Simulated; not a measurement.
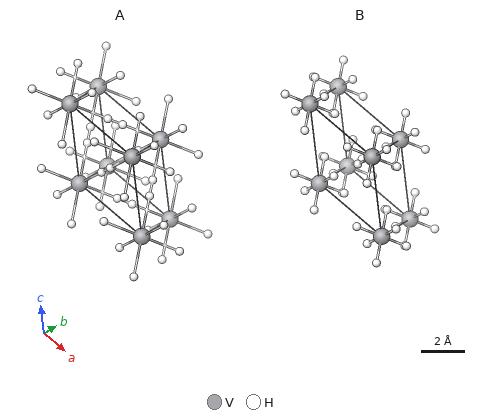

Two geometries of crystalline VH6 (a generated structure, set up in Im-3m) (coarse preliminary run), drawn at one scale. One is the start of a relaxation, the other its converged end. A ball-and-stick model of the cell of the calculation, seen slightly off an axis.

Computed with DFT PBE, scalar-relativistic, plane waves, PAW. Set-up: plane-wave cutoff 420 eV; k-point mesh 6 × 6 × 6; occupations gaussian; smearing width 0.1 eV; collinear spin; cell and atoms relaxed; force threshold 0.04 eV/Å; at most 70 steps.

Which of the two is the end point?

Structure A is the relaxed one. The energy falls by 10.557 eV per cell of the calculation in 8 accepted moves (10 points after the start). Largest force component: 7.4 eV/Å at the start, 0.019 eV/Å at the end. The pressure goes from 45.27 to 0.01 GPa. The line search rejected the trial step at point 5 of the run, counted from 0. The SCF was repeated once at an unchanged geometry on a basis and grid sized afresh for the cell, which shifted the energy by 0.2 meV per cell of the calculation at most. The largest moves relative to the cell, 0.71 Å, are those of H atoms. V stays in place. The drawn cell changes as follows: a = b = c 4.308 → 4.313 Å (+0.1 %); the volume changes by +0.3 %. Among the contacts that change: H–H 2.245 → 0.821 Å, H–V 1.365 → 2.080 Å. The space group stays Im-3m (No. 229). The run may lie on a higher electronic state than the lowest, so the end point isn't shown to be the ground-state structure.

Run time: the PBE cell relaxation behind this (7 atoms in its input) took 36 s of wall time on one thread of Intel Xeon at 2.7 GHz, with a peak memory of 0.4 GiB. Command: `dft run input.yaml --threads 1 --pin off --max-ram 2560MiB --backend cpu --events-out ev --progress --plain --runs-dir out`. The host was shared, so the time is rough. The program was a development build.
